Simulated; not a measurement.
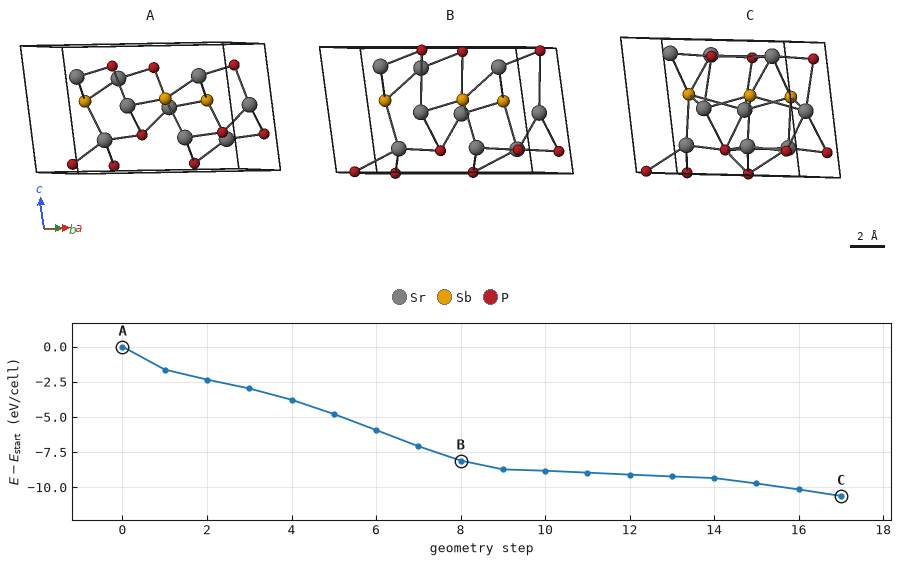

Frames of a relaxation of solid Sr₃SbP₃ (built on the In3AsSe3-8 type type), marked on the history of the run. A ball-and-stick model of the conventional cell (2 times the calculation's cell), seen from a free direction. Lengths and directions refer to the drawn axes.

Theory: DFT, PBEsol, plane waves, PAW. (plane-wave cutoff 420 eV; k-point mesh 6 × 6 × 4; occupations fermi dirac; smearing width 0.03 eV; no spin polarisation; cell and atoms relaxed; force threshold 0.01 eV/Å; at most 120 steps)

Q: Describe the path.

A: The run was cut off at its time limit before the relaxation converged, so the last structure is only a point on the way. The atom that moves furthest relative to the cell is a P atom (1.44 Å along [−2 0 −1]). By element the largest moves are P 1.44 Å, Sr 1.17 Å, Sb 0.85 Å. Cell: a 14.777 → 11.923 Å (−19.3 %), b 4.398 → 4.310 Å (−2.0 %), c 7.711 → 8.213 Å (+6.5 %), β 98.8° → 100.1°. Volume −16.1 %. Near-neighbour distances that change, for instance: P–Sr 6.727 → 3.841 Å, P–Sr 5.254 → 3.048 Å, P–P 4.211 → 2.231 Å, P–P 4.347 → 2.413 Å. New bonds form, among them: P–P (4.21 → 2.23 Å), P–P (4.35 → 2.41 Å), P–Sr (5.12 → 3.46 Å), P–Sr (5.25 → 3.05 Å). Among the angles between lasting bonds that change: P–Sr–P 108.8° → 163.8°, Sb–Sr–P 106.9° → 67.7°, Sr–Sb–Sr 113.2° → 74.4°. The space group stays Cm (No. 8). Over 17 geometry steps the energy falls by 10.610 eV per cell of the calculation. Largest force component: 1.9 eV/Å at the start, 0.84 eV/Å at the end. Pressure: 7.43 GPa at the start and −1.33 GPa at the end. From step 0 to 8: a P atom moves most (1.45 Å), volume −6.5 %, energy −8.092 eV per cell of the calculation. From step 8 to 17: a P atom moves most (0.90 Å), volume −10.3 %, energy −2.517 eV per cell of the calculation.

```json
{"step": "0", "E − E(0), meV/atom": "0.00", "largest force component, eV/Å": "1.9179", "pressure, GPa": "7.43", "volume, Å³/atom": "35.378"}
{"step": "1", "E − E(0), meV/atom": "-232.86", "largest force component, eV/Å": "1.0579", "pressure, GPa": "2.78", "volume, Å³/atom": "38.190"}
{"step": "2", "E − E(0), meV/atom": "-334.46", "largest force component, eV/Å": "0.9345", "pressure, GPa": "0.42", "volume, Å³/atom": "38.947"}
{"step": "3", "E − E(0), meV/atom": "-424.79", "largest force component, eV/Å": "1.0903", "pressure, GPa": "-1.13", "volume, Å³/atom": "38.618"}
{"step": "4", "E − E(0), meV/atom": "-539.05", "largest force component, eV/Å": "1.3696", "pressure, GPa": "-2.36", "volume, Å³/atom": "37.796"}
{"step": "5", "E − E(0), meV/atom": "-683.91", "largest force component, eV/Å": "1.6633", "pressure, GPa": "-3.27", "volume, Å³/atom": "36.773"}
{"step": "6", "E − E(0), meV/atom": "-846.44", "largest force component, eV/Å": "1.8315", "pressure, GPa": "-3.74", "volume, Å³/atom": "35.739"}
{"step": "7", "E − E(0), meV/atom": "-1010.89", "largest force component, eV/Å": "1.6629", "pressure, GPa": "-3.82", "volume, Å³/atom": "34.687"}
{"step": "8", "E − E(0), meV/atom": "-1156.07", "largest force component, eV/Å": "0.8432", "pressure, GPa": "-2.71", "volume, Å³/atom": "33.086"}
{"step": "9", "E − E(0), meV/atom": "-1246.15", "largest force component, eV/Å": "0.4126", "pressure, GPa": "-0.38", "volume, Å³/atom": "31.336"}
{"step": "10", "E − E(0), meV/atom": "-1259.68", "largest force component, eV/Å": "1.6431", "pressure, GPa": "2.26", "volume, Å³/atom": "30.675"}
{"step": "11", "E − E(0), meV/atom": "-1279.10", "largest force component, eV/Å": "0.9291", "pressure, GPa": "0.54", "volume, Å³/atom": "30.944"}
{"step": "12", "E − E(0), meV/atom": "-1299.22", "largest force component, eV/Å": "0.3991", "pressure, GPa": "0.05", "volume, Å³/atom": "31.209"}
{"step": "13", "E − E(0), meV/atom": "-1317.80", "largest force component, eV/Å": "0.4562", "pressure, GPa": "0.10", "volume, Å³/atom": "31.063"}
{"step": "14", "E − E(0), meV/atom": "-1333.83", "largest force component, eV/Å": "0.5629", "pressure, GPa": "-0.09", "volume, Å³/atom": "31.063"}
{"step": "15", "E − E(0), meV/atom": "-1389.00", "largest force component, eV/Å": "0.8474", "pressure, GPa": "-0.87", "volume, Å³/atom": "30.883"}
{"step": "16", "E − E(0), meV/atom": "-1449.82", "largest force component, eV/Å": "0.8358", "pressure, GPa": "-1.36", "volume, Å³/atom": "30.529"}
{"step": "17", "E − E(0), meV/atom": "-1515.71", "largest force component, eV/Å": "0.8442", "pressure, GPa": "-1.33", "volume, Å³/atom": "29.677"}
```

The PBEsol relaxation behind this (7 atoms in its input) was stopped at its time limit after 5.7 min of wall time on 4 threads of Arm Neoverse N1, with a peak memory of 0.82 GiB. Command: `dft run input.yaml --threads 4 --pin off --max-ram 4608MiB --backend cpu --events-out ev --progress --plain --runs-dir out`. The host was shared with other jobs. The program was a development build.
